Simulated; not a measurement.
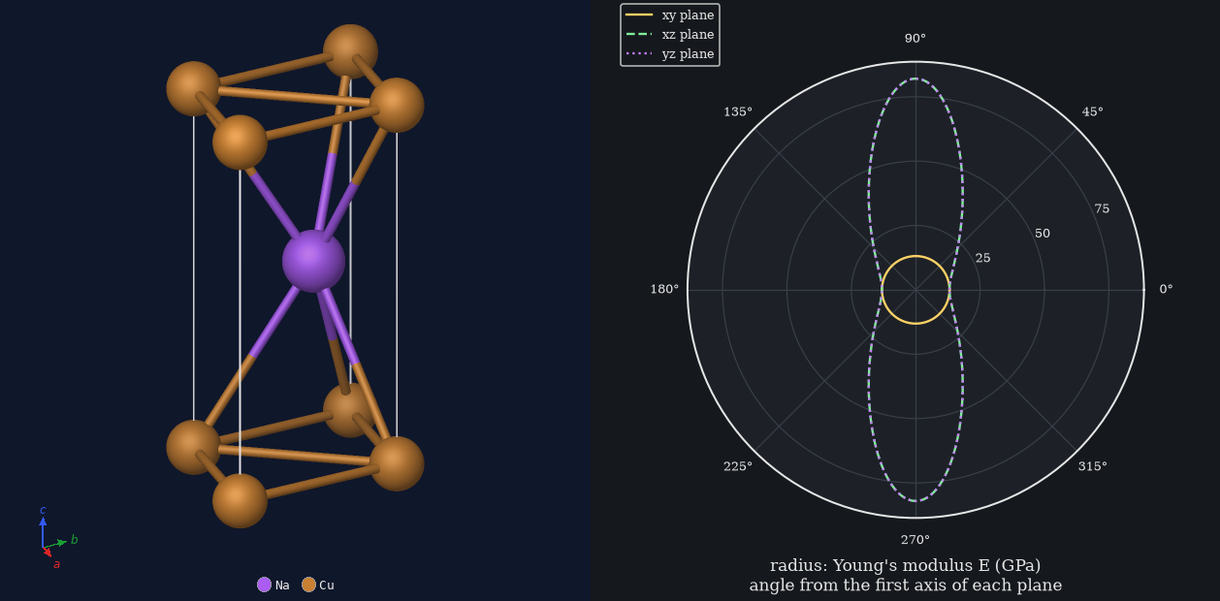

Plotted: Young's modulus as a function of direction in the xy, xz and yz planes for NaCu, space group P-6m2 (No. 187) (cell built by us, not taken from a database). The cell is drawn beside the plot.

Structure:
```xyz
2
Lattice="2.8608 0.0000 0.0000 -1.4304 2.4775 0.0000 0.0000 0.0000 4.9917" Properties=species:S:1:pos:R:3 pbc="T T T"
Na    0.0000    1.6517    2.4959
Cu    0.0000    0.0000    0.0000
```

How it was computed, with an electronic-structure code: elastic stress-strain coefficients at zero temperature from small strains of the given cell, Voigt order xx yy zz yz xz xy, Cartesian axes of the cell vectors; plane waves with PAW datasets, Γ-centred k mesh. Level: PBE, no spin polarisation.

wave cutoff 420 eV; k mesh 18×18×8; occupations Fermi–Dirac; smearing width 0.15 eV; ions relaxed; strain amplitude 0.005.

### Between which limits does E lie over all directions?

Over all directions E runs from 13.1 to 82.0 GPa, a ratio of 6.3, a strong anisotropy; the crystal is close to a mechanical instability, so the softest values aren't well resolved.

### What is E along the Cartesian axes and along their diagonal?

E is 13.1 GPa along x, 13.1 GPa along y and 82.0 GPa along z, and 18.4 GPa along the body diagonal x + y + z.

Limits of the calculation: metal sensitive to the k mesh.

The PBE elastic-constant run behind this (2 atoms in its input) took 9.4 min on one thread (processor not recorded). The program was a development build.
